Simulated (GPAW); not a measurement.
## Work function of IrCl3 monolayer at several levels

Wanted: work functions and dipole of IrCl3 monolayer, with the cost of each level. Where a layer proves gapped, the work function hangs on where the smearing puts the Fermi level, and the band edges take its place.

Program: GPAW 26.7.0. Level of theory: GPAW, PAW setups; layer in a repeated cell with vacuum, relaxation of atoms and in-plane cell, in the first sound run; inputs show where later runs differ. Results are calculated unless marked as measured.

### Step 1. Starting point

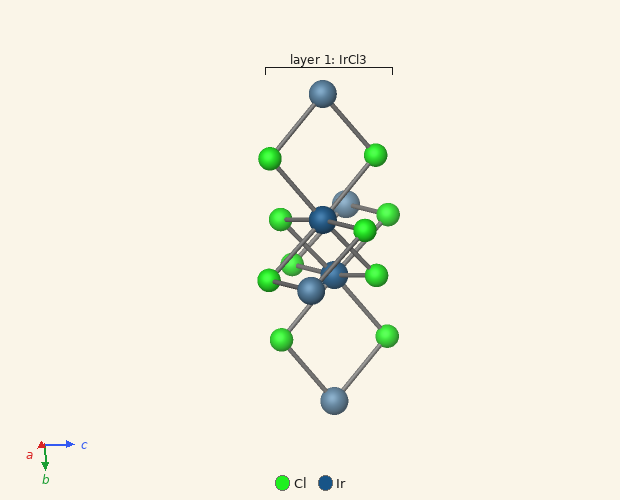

The starting structure, seen from the side, with the c axis across the page (chlorine green, iridium blue). Some periodic images of atoms are drawn too.

The cell holds 8 atoms: 6 Cl and 2 Ir. Its edges and angles: a = 6.028 Å, b = 6.028 Å, c = 16.749 Å, α = 90.0°, β = 90.0°, γ = 120.0°. Vacuum lies along c.

### Step 2. Relaxation

Forces are removed first; all later runs use this geometry.

run.py

```python
import json
import numpy as np
from ase import Atoms
from ase.filters import FrechetCellFilter
from ase.optimize import BFGS
from gpaw import GPAW, PW

slab = Atoms(
    ['Cl', 'Cl', 'Cl', 'Ir', 'Ir', 'Cl', 'Cl', 'Cl'],
    positions=[
        [3.85808, 0.00000, 7.00000],
        [-1.92904, 3.34120, 7.00000],
        [1.08508, 1.87942, 7.00000],
        [-0.00000, 3.48041, 8.37444],
        [3.01413, 1.74021, 8.37444],
        [2.17017, 0.00000, 9.74888],
        [-1.08508, 1.87942, 9.74888],
        [1.92904, 3.34120, 9.74888]],
    cell=[[6.02825, 0.0, 0.0], [-3.01412, 5.22062, 0.0], [0.0, 0.0, 16.7489]],
    pbc=[True, True, True])

slab.calc = GPAW(mode=PW(600), xc='PBE', kpts={'size': (6, 6, 1), 'gamma': True},
                 occupations={'name': 'fermi-dirac', 'width': 0.05}, nbands='160%',
                 convergence={'density': 1e-05}, maxiter=200,
                 symmetry={'tolerance': 1e-3}, txt='slab.txt')
result = {}
# The in-plane cell is free; stress needs a cell that repeats along all three vectors
path = []
opt = BFGS(FrechetCellFilter(slab, mask=[1, 1, 0, 0, 0, 1]), maxstep=0.2)
opt.attach(lambda: path.append((slab.get_potential_energy(), slab.positions.tolist(), slab.get_forces().tolist())))
result['relaxed'] = bool(opt.run(fmax=0.02, steps=45))
result['path'] = path
result['cell'] = slab.cell.tolist()
print('in-plane lattice', slab.cell.cellpar().round(4)[[0, 1, 5]])
energy = slab.get_potential_energy()
fermi = slab.calc.get_fermi_level()
v = slab.calc.get_electrostatic_potential().mean((0, 1)) - fermi
n = slab.calc.get_pseudo_density().mean((0, 1))
L = slab.cell[2, 2]
z = np.arange(len(v)) * L / len(v)
low, high = slab.positions[:, 2].min(), slab.positions[:, 2].max()
below, above = np.interp([low - 4.8, high + 4.8], z, v)
slopes = [np.interp(x, z, np.gradient(v, z)) for x in (low - 4.8, high + 4.8)]
eps = np.array([[slab.calc.get_eigenvalues(k, s) for k in range(len(slab.calc.get_ibz_k_points()))]
                for s in range(slab.calc.get_number_of_spins())]) - fermi
top, bottom = eps[eps < 0].max(), eps[eps > 0].min()
dipole = slab.get_dipole_moment()[2]
print(f'energy {energy:.4f} eV, Fermi level {fermi:.4f} eV, dipole {dipole:.5f} e A')
print(f'potential 4.8 A off the faces, from the Fermi level: lower {below:.4f} eV, upper {above:.4f} eV')
print(f'slope of the potential there: lower {slopes[0]:.5f}, upper {slopes[1]:.5f} eV/A')
print(f'nearest levels on the mesh: {top:.4f} and {bottom:.4f} eV')
print('magnetic moment', round(slab.get_magnetic_moment(), 3))
result.update(energy=energy, fermi=fermi, dipole=dipole, below=below, above=above, slopes=slopes, edges=[top, bottom],
              z=z.tolist(), v=v.tolist(), n=n.tolist(), positions=slab.positions.tolist(),
              forces=slab.get_forces(apply_constraint=False).tolist(), moments=slab.get_magnetic_moments().tolist())
json.dump(result, open('result.json', 'w'))
```

On the command line:

```sh
$ OMP_NUM_THREADS=1 OPENBLAS_NUM_THREADS=1 python run.py
```

What it wrote:

```text
Step          Energy          fmax
BFGS:    0      -33.545498        0.345325
BFGS:    1      -33.555746        0.315106
BFGS:    2      -33.617229        0.320321
BFGS:    3      -33.624007        0.292465
BFGS:    4      -33.647419        0.086325
BFGS:    5      -33.647864        0.082721
BFGS:    6      -33.653236        0.040597
BFGS:    7      -33.655651        0.024529
BFGS:    8      -33.656375        0.006258
in-plane lattice [  6.1254   6.1254 119.9999]
energy -33.6564 eV, Fermi level -1.9076 eV, dipole -0.00051 e A
potential 4.8 A off the faces, from the Fermi level: lower 5.1722 eV, upper 5.1731 eV
slope of the potential there: lower -0.00024, upper -0.00015 eV/A
nearest levels on the mesh: -0.9798 and 1.0056 eV
magnetic moment 0.0
```

The job ended after 12 min (1 thread of AMD EPYC 9B14 (Zen 4), shared host; peak memory 0.77 GiB).

This run has no spin polarisation, although Ir can carry a moment.

This step gave:

```
dipole along the normal                    : -5.08e-4 e·Å
levels nearest the Fermi level on the mesh : -0.9798, 1.006 eV from the Fermi level
```

Table of electrostatic potential energy of an electron (without an applied field's), less the Fermi level, planar mean by z:

```
z (Å)  electrostatic potential energy of an electron (without an applied field's), less the Fermi level, planar mean (eV)
    0                                                                                                                5.17
    1                                                                                                                5.17
    2                                                                                                                5.17
    3                                                                                                                5.17
    4                                                                                                                5.17
    5                                                                                                                5.13
    6                                                                                                                4.07
    7                                                                                                               -14.0
    8                                                                                                               -7.02
    9                                                                                                               -5.06
   10                                                                                                               -7.03
   11                                                                                                                4.71
   12                                                                                                                5.16
   13                                                                                                                5.17
   14                                                                                                                5.17
   15                                                                                                                5.17
   16                                                                                                                5.17
```

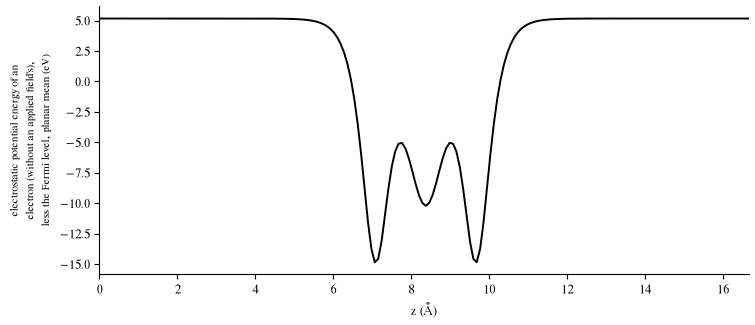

Electrostatic potential energy of an electron (without an applied field's), less the Fermi level, planar mean against z.

The pseudo valence density, planar mean by z:

```
z (Å)  pseudo valence density, planar mean (e/Å³)
    4                                      9.1e-5
    5                                     0.00240
    6                                      0.0725
    7                                       0.426
    8                                       0.624
    9                                       0.497
   10                                       0.414
   11                                      0.0298
   12                                     0.00104
   13                                      4.2e-5
```

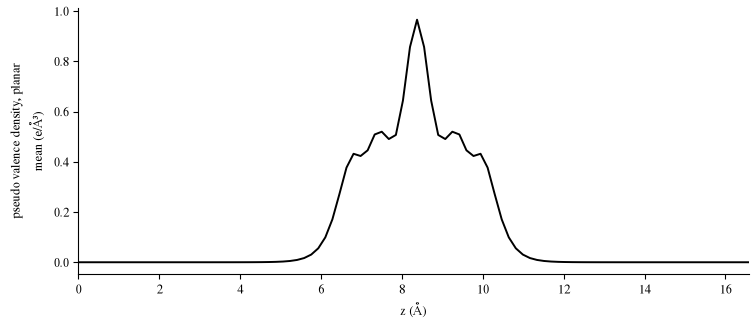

Pseudo valence density, planar mean against z.

The relaxation lowered the energy of the cell by 0.111 eV (energies extrapolated to zero smearing; the optimiser's log prints free energies). The largest force left on a free atom is 0.0063 eV/Å.

### Step 3. The slab's potential

With the geometry fixed, the planar mean of the potential gives the vacuum level on each side.

This step: GPAW, PAW setups; slab in vacuum (GPAW 26.7.0).

The cell differs from the one that the last finished run ended in (c 16.749 → 16.591 Å).

run.py

```python
import json
import numpy as np
from ase import Atoms
from gpaw import GPAW, PW

slab = Atoms(
    ['Cl', 'Cl', 'Cl', 'Ir', 'Ir', 'Cl', 'Cl', 'Cl'],
    positions=[
        [3.95632, -0.00000, 7.00000],
        [-1.97816, 3.42628, 7.00000],
        [1.08452, 1.87845, 7.00000],
        [-0.00000, 3.53648, 8.29532],
        [3.06269, 1.76825, 8.29532],
        [2.16906, -0.00000, 9.59064],
        [-1.08452, 1.87845, 9.59064],
        [1.97816, 3.42628, 9.59064]],
    cell=[[6.12537, -0.0, 0.0], [-3.06268, 5.30473, 0.0], [0.0, 0.0, 16.5906]],
    pbc=[True, True, False])

slab.calc = GPAW(mode=PW(400), xc='PBE', kpts={'size': (6, 6, 1), 'gamma': True},
                 occupations={'name': 'fermi-dirac', 'width': 0.05}, nbands='160%',
                 convergence={'density': 1e-05}, maxiter=200,
                 poissonsolver={'dipolelayer': 'xy'},
                 symmetry={'tolerance': 1e-3}, txt='slab.txt')
result = {}
energy = slab.get_potential_energy()
fermi = slab.calc.get_fermi_level()
v = slab.calc.get_electrostatic_potential().mean((0, 1)) - fermi
n = slab.calc.get_pseudo_density().mean((0, 1))
L = slab.cell[2, 2]
z = np.arange(len(v)) * L / len(v)
low, high = slab.positions[:, 2].min(), slab.positions[:, 2].max()
below, above = np.interp([low - 4.8, high + 4.8], z, v)
slopes = [np.interp(x, z, np.gradient(v, z)) for x in (low - 4.8, high + 4.8)]
eps = np.array([[slab.calc.get_eigenvalues(k, s) for k in range(len(slab.calc.get_ibz_k_points()))]
                for s in range(slab.calc.get_number_of_spins())]) - fermi
top, bottom = eps[eps < 0].max(), eps[eps > 0].min()
dipole = slab.get_dipole_moment()[2]
print(f'energy {energy:.4f} eV, Fermi level {fermi:.4f} eV, dipole {dipole:.5f} e A')
print(f'potential 4.8 A off the faces, from the Fermi level: lower {below:.4f} eV, upper {above:.4f} eV')
print(f'slope of the potential there: lower {slopes[0]:.5f}, upper {slopes[1]:.5f} eV/A')
print(f'nearest levels on the mesh: {top:.4f} and {bottom:.4f} eV')
print('magnetic moment', round(slab.get_magnetic_moment(), 3))
result.update(energy=energy, fermi=fermi, dipole=dipole, below=below, above=above, slopes=slopes, edges=[top, bottom],
              z=z.tolist(), v=v.tolist(), n=n.tolist(), positions=slab.positions.tolist(),
              forces=slab.get_forces(apply_constraint=False).tolist(), moments=slab.get_magnetic_moments().tolist())
json.dump(result, open('result.json', 'w'))
```

What it wrote:

```text
energy -33.3938 eV, Fermi level -1.8789 eV, dipole 0.00127 e A
potential 4.8 A off the faces, from the Fermi level: lower 5.1789 eV, upper 5.1723 eV
slope of the potential there: lower -0.00006, upper 0.00007 eV/A
nearest levels on the mesh: -0.9785 and 1.0077 eV
magnetic moment 0.0
```

Run time: 62 s. Hardware: 1 thread; peak memory 0.34 GiB.

Numbers from this step:

* dipole along the normal: 0.001265 e·Å
* levels nearest the Fermi level on the mesh: -0.9785, 1.008 eV from the Fermi level
* upper work function: 5.172 eV
* lower work function: 5.179 eV
* upper ionisation energy: 6.151 eV

The electrostatic potential energy of an electron (without an applied field's), less the Fermi level, planar mean by z:

```
z (Å)  electrostatic potential energy of an electron (without an applied field's), less the Fermi level, planar mean (eV)
    0                                                                                                                5.18
    1                                                                                                                5.18
    2                                                                                                                5.18
    3                                                                                                                5.18
    4                                                                                                                5.18
    5                                                                                                                5.13
    6                                                                                                                3.74
    7                                                                                                               -14.6
    8                                                                                                               -7.98
    9                                                                                                               -5.20
   10                                                                                                               -4.70
   11                                                                                                                4.81
   12                                                                                                                5.16
   13                                                                                                                5.17
   14                                                                                                                5.17
   15                                                                                                                5.17
   16                                                                                                                5.17
```

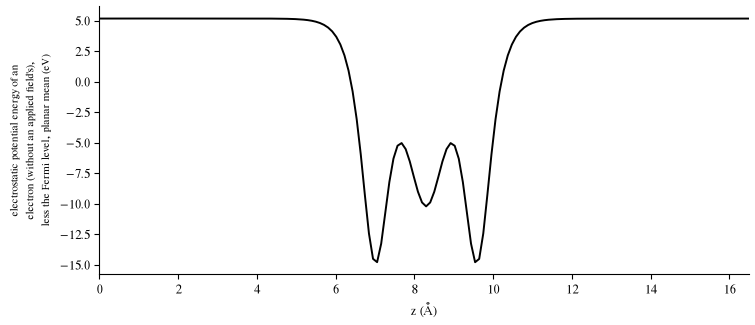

Electrostatic potential energy of an electron (without an applied field's), less the Fermi level, planar mean against z.

The pseudo valence density, planar mean by z:

```
z (Å)  pseudo valence density, planar mean (e/Å³)
    2                                           0
    4                                      1.2e-4
    6                                      0.0917
    8                                       0.716
   10                                       0.389
   12                                      8.0e-4
   14                                      1.8e-6
```

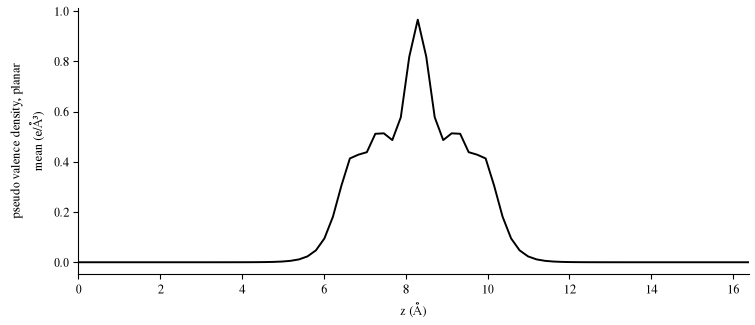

Pseudo valence density, planar mean, plotted against z.

The layer is gapped, so the Fermi level lies somewhere inside the gap, set by smearing and numerics, and these work functions are no property of the material; the band edges below the vacuum level are. The potential is flat to 6.6e-5 eV/Å where it is read, so the vacuum is wide enough.

### Step 4. OptPBE vdW: xc = "optPBE-vdW"

The same geometry under optPBE-vdW, to see how far the functional moves the levels against the vacuum (the van der Waals functionals take revPBE setups).

Edit run.py of step 3 so:

```diff
@@ -19,3 +19,3 @@
 
-slab.calc = GPAW(mode=PW(400), xc='PBE', kpts={'size': (6, 6, 1), 'gamma': True},
+slab.calc = GPAW(mode=PW(400), xc='optPBE-vdW', kpts={'size': (6, 6, 1), 'gamma': True},
                  occupations={'name': 'fermi-dirac', 'width': 0.05}, nbands='160%',
```

What it wrote:

```text
energy -99.9441 eV, Fermi level -2.0821 eV, dipole 0.00126 e A
potential 4.8 A off the faces, from the Fermi level: lower 5.4258 eV, upper 5.4192 eV
slope of the potential there: lower -0.00007, upper 0.00007 eV/A
nearest levels on the mesh: -0.9838 and 1.0091 eV
magnetic moment 0.0
```

Run time: 80 s. Hardware: 1 thread; peak memory 0.7 GiB.

Numbers from this step:

| Item | Value |
| --- | --- |
| dipole along the normal | 0.001264 e·Å |
| levels nearest the Fermi level on the mesh | -0.9838, 1.009 eV from the Fermi level |
| upper work function | 5.419 eV |
| lower work function | 5.426 eV |
| upper ionisation energy | 6.403 eV |

The electrostatic potential energy of an electron (without an applied field's), less the Fermi level, planar mean by z:

```
z (Å)  electrostatic potential energy of an electron (without an applied field's), less the Fermi level, planar mean (eV)
    0                                                                                                                5.42
    1                                                                                                                5.43
    2                                                                                                                5.43
    3                                                                                                                5.43
    4                                                                                                                5.42
    5                                                                                                                5.36
    6                                                                                                                3.92
    7                                                                                                               -14.5
    8                                                                                                               -7.90
    9                                                                                                               -5.13
   10                                                                                                               -4.57
   11                                                                                                                5.02
   12                                                                                                                5.40
   13                                                                                                                5.42
   14                                                                                                                5.42
   15                                                                                                                5.42
   16                                                                                                                5.42
```

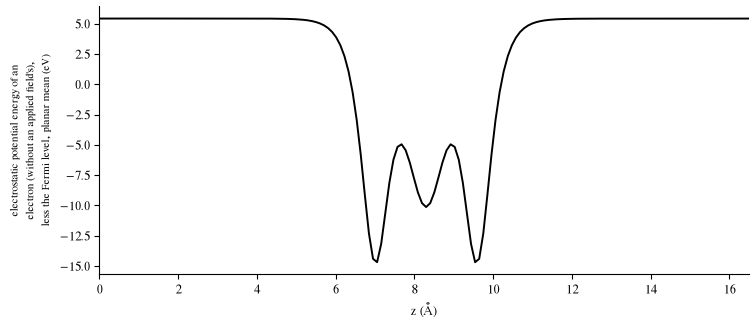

Electrostatic potential energy of an electron (without an applied field's), less the Fermi level, planar mean against z.

The pseudo valence density, planar mean by z:

```
z (Å)  pseudo valence density, planar mean (e/Å³)
    3                                      7.2e-6
    4                                      1.5e-4
    5                                     0.00337
    6                                      0.0919
    7                                       0.435
    8                                       0.716
    9                                       0.496
   10                                       0.389
   11                                      0.0232
   12                                      9.3e-4
   13                                      4.4e-5
```

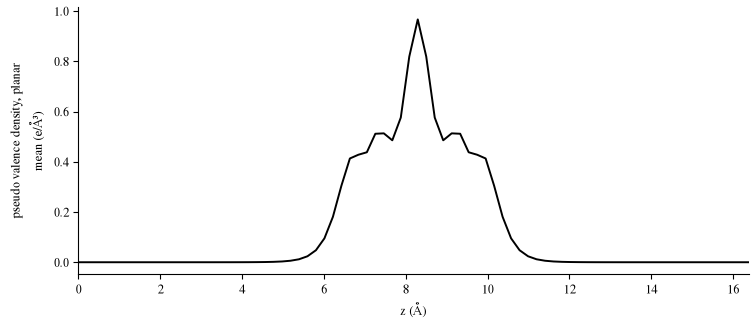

Pseudo valence density, planar mean, plotted against z.

Force by atom:

```
atom  x (eV/Å)  y (eV/Å)  z (eV/Å)   size
 Cl1     0.272     0.000    -0.347  0.441
 Cl2    -0.136     0.235    -0.347  0.441
 Cl3    -0.136    -0.235    -0.347  0.441
 Ir4     0.000     0.000     0.000  0.000
 Ir5     0.000     0.000     0.000  0.000
 Cl6    -0.272     0.000     0.347  0.441
 Cl7     0.136    -0.235     0.347  0.441
 Cl8     0.136     0.235     0.347  0.441
```

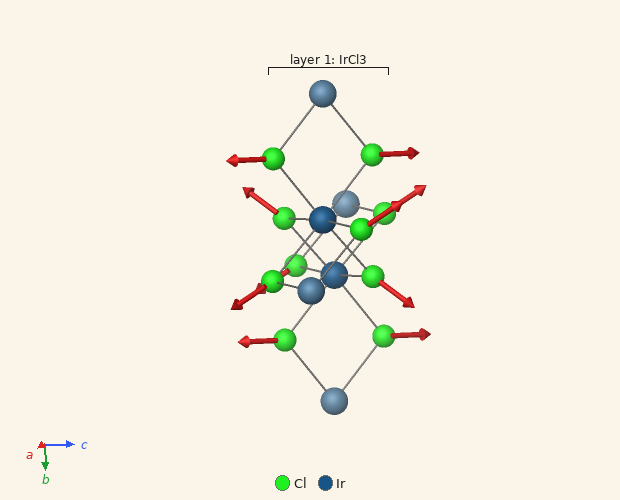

Force as arrows, the longest 0.441 eV/Å. Some periodic images of atoms are drawn too.

The highest filled level lies 0.984 eV under the Fermi level, so the ionisation energy from the upper face is 5.419 + 0.984 = 6.403 eV, against 6.151 eV in the base run.

(Continued in part 2 of 3.)

[Logs are printed without paths, hosts, clocks, repeated set-up lines and the standing remarks that a program may print on its own settings, such as how far it seeks lower states.]

[Hosts, paths, dates, database ids (printed as entryN), source tags and the programs' standing remarks are cut or masked in the printed files.]
